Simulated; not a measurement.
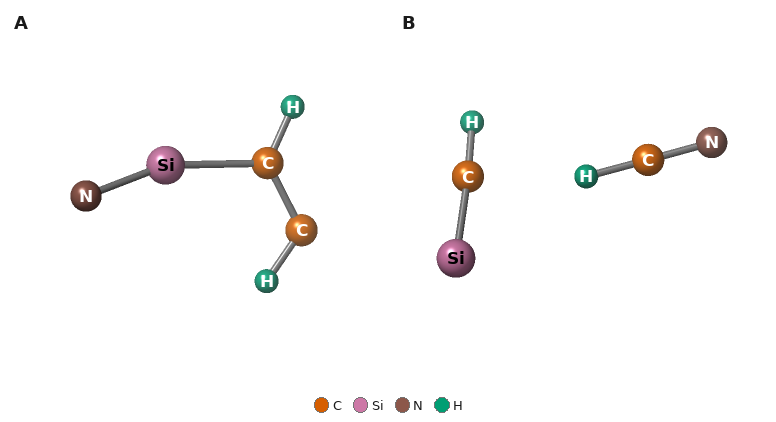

2 stationary structures of one formula. Charge −1, singlet. Geometries: PBE0-D4/def2-TZVPD. Electronic energies: RHF-CCSD(T) (frozen core)/def2-TZVPPD, without zero-point energy. No frequency run is at hand to confirm each as a minimum.

### Which structure is the most stable?

B is lowest (Cs); A lies 1.769 eV above it (Cs).

Give E(B) − E(A) in eV at these levels too: PBE0-D4/def2-TZVPPD; RHF-CCSD(T) (frozen core)/def2-TZVPPD; PBE0-D4/def2-TZVPD; B3LYP-D4/def2-TZVPPD; PBE-D4/def2-TZVPPD; ωB97M-V/def2-TZVPPD; r2SCAN-D4/def2-TZVPPD.

| level | E(B) − E(A) (eV) |
| --- | --- |
| PBE0-D4/def2-TZVPPD | −1.550 |
| RHF-CCSD(T) (frozen core)/def2-TZVPPD | −1.769 |
| PBE0-D4/def2-TZVPD | −1.551 |
| B3LYP-D4/def2-TZVPPD | −1.569 |
| PBE-D4/def2-TZVPPD | −1.211 |
| ωB97M-V/def2-TZVPPD | −1.839 |
| r2SCAN-D4/def2-TZVPPD | −1.333 |

Time and hardware: 14 timed runs behind this (inputs of 6 atoms) took 2.3 to 55 s of wall time each (median 4.3 s), on 2 threads of AMD EPYC 7R43. The hosts were shared, and the program was a development build.
